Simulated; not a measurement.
# CH7ClGeSi: single point in a Gaussian basis

The task is a single point in a Gaussian basis, for CH7ClGeSi.

Program: an electronic-structure code, driven from Python. Level of theory: BLYP/def2-SVPD. These are calculated values, not measurements.

## (1) The structure

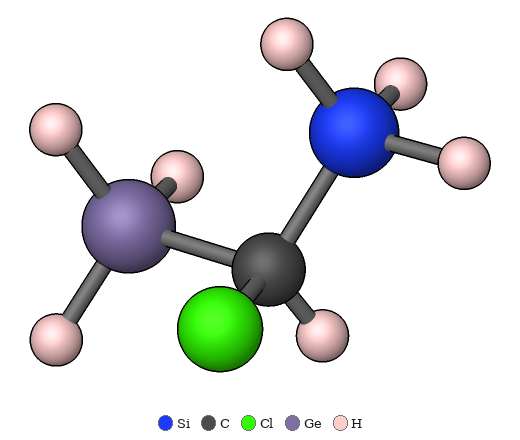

The starting structure, viewed from a chosen angle; silicon blue, carbon dark grey, chlorine green, germanium purple, hydrogen pink.

No structure file is read: the coordinates are typed or built in the script.

## (2) The script

energy_ch7clgesi.py reads:

```python
"""Single point of CH7ClGeSi in a Gaussian basis."""

import sys

import dft as az
from ase import Atoms
import numpy as np

atoms = Atoms(["Si", "C", "Cl", "Ge", "H", "H", "H", "H", "H", "H", "H"], positions=[
    (-0.1885, 1.5043, 0.1319),
    (-0.2247, -0.0893, -0.7802),
    (0.9462, -0.0296, -2.1038),
    (0.3184, -1.4954, 0.4615),
    (1.0965, 1.8044, 0.6689),
    (-0.5902, 2.6377, -0.8228),
    (-1.2034, 1.5043, 1.2073),
    (-1.1874, -0.2665, -1.2122),
    (1.6525, -1.2124, 1.1026),
    (0.2588, -2.8615, -0.2605),
    (-0.8128, -1.5527, 1.6281),
])
mol = az.Crystal.molecule_from_ase(atoms)

base = (
    mol.calculation()
    .basis(gaussian="def2-SVPD")
    .functional("blyp")
    .forces()
)
try:
    summary = base.run(threads=1).report
except az.DftError as error:
    sys.exit(f"{type(error).__name__}: {error}")

for key in ("converged", "free_energy_ev", "reference_energy_ev", "n_frozen", "n_occupied", "n_virtual"):
    print(f"{key:22s} {summary[key]}")

field = summary["mean_field"]
print("<S^2> =", round(abs(field["state"]["spin_squared"]), 4), " all-electron relativity setting:", field["relativity"])
print("passes:", field["passes"])
if "symmetry" in field:
    print("occupied orbitals by irrep:", field["symmetry"]["occupied"])

symbols = [site.symbol for site in mol.cartesian_sites]
print("forces (eV/A)")
for symbol, f in zip(symbols, summary["forces_ev_ang"]):
    print(f"  {symbol:2s} {f[0]:9.4f} {f[1]:9.4f} {f[2]:9.4f}")

charges = summary["charge_distribution"]
print("dipole moment", round(4.803205 * float(np.linalg.norm(charges["dipole_moment_e_ang"])), 3), "D")
print("Mulliken:", [(s, round(q, 3)) for s, q in zip(symbols, charges["mulliken_charges_e"])])
```

## (3) The calls as engine input

The package turns the script's settings into the engine's input:

```yaml
crystal:
  periodic: [false, false, false]
  atoms:
    - { symbol: Si, position_ang: [-0.1885, 1.5043, 0.1319] }
    - { symbol: C, position_ang: [-0.2247, -0.0893, -0.7802] }
    - { symbol: Cl, position_ang: [0.9462, -0.0296, -2.1038] }
    - { symbol: Ge, position_ang: [0.3184, -1.4954, 0.4615] }
    - { symbol: H, position_ang: [1.0965, 1.8044, 0.6689] }
    - { symbol: H, position_ang: [-0.5902, 2.6377, -0.8228] }
    - { symbol: H, position_ang: [-1.2034, 1.5043, 1.2073] }
    - { symbol: H, position_ang: [-1.1874, -0.2665, -1.2122] }
    - { symbol: H, position_ang: [1.6525, -1.2124, 1.1026] }
    - { symbol: H, position_ang: [0.2588, -2.8615, -0.2605] }
    - { symbol: H, position_ang: [-0.8128, -1.5527, 1.6281] }
basis:
  gaussian:
    orbitals: def2-SVPD
hamiltonian:
  xc: blyp
output:
  forces: true
```

## (4) The run

Run with:

```sh
$ python energy_ch7clgesi.py
```

Log:

```text
converged              True
free_energy_ev         -78054.92825614093
reference_energy_ev    -78054.92825614093
n_frozen               0
n_occupied             [38, 38]
n_virtual              [127, 127]
<S^2> = 0.0  all-electron relativity setting: none
passes: {'evaluations': 16, 'products': 14}
occupied orbitals by irrep: [{'A': 38}, {'A': 38}]
forces (eV/A)
  Si   -1.5689    1.9945   -0.6730
  C     0.4580   -0.2407    0.7295
  Cl    1.0560    0.0517   -1.3964
  Ge   -1.5715   -1.2698    0.9681
  H     1.3141    0.1433    0.5336
  H     0.1995   -0.3531    0.3075
  H    -0.2171   -0.1226    0.3453
  H    -1.1438   -0.3642   -0.3402
  H     0.6333    0.1691    0.1474
  H     0.1784   -0.0627   -0.0311
  H     0.6620    0.0546   -0.5907
dipole moment 1.038 D
Mulliken: [('Si', -0.685), ('C', 0.056), ('Cl', -0.352), ('Ge', -0.235), ('H', 0.294), ('H', 0.226), ('H', 0.286), ('H', -0.092), ('H', 0.181), ('H', 0.176), ('H', 0.146)]
```

Wall time 9.9 s (1 thread of Arm Neoverse V1, shared host); peak memory 0.3 GiB.

## (5) Size and end state of the run

The report of the run holds:

| item | value |
| --- | --- |
| SCF cycles in all | 18 |
| orbitals | 165 |
| total energy (eV) | -78054.92826 |

## (6) What came out

| quantity | value |
| --- | --- |
| total energy | -78054.9283 eV |
| largest force | 2.625 eV/Å |
| dipole moment | 1.04 D |

In words: Forces reach 2.63 eV/Å, so the atoms aren't at rest. Reading the output:
- The geometry is a force-field or estimated start, not a minimum of this method, and the basis set is short of its limit.
- Mulliken charges are unreliable in a basis with diffuse functions.
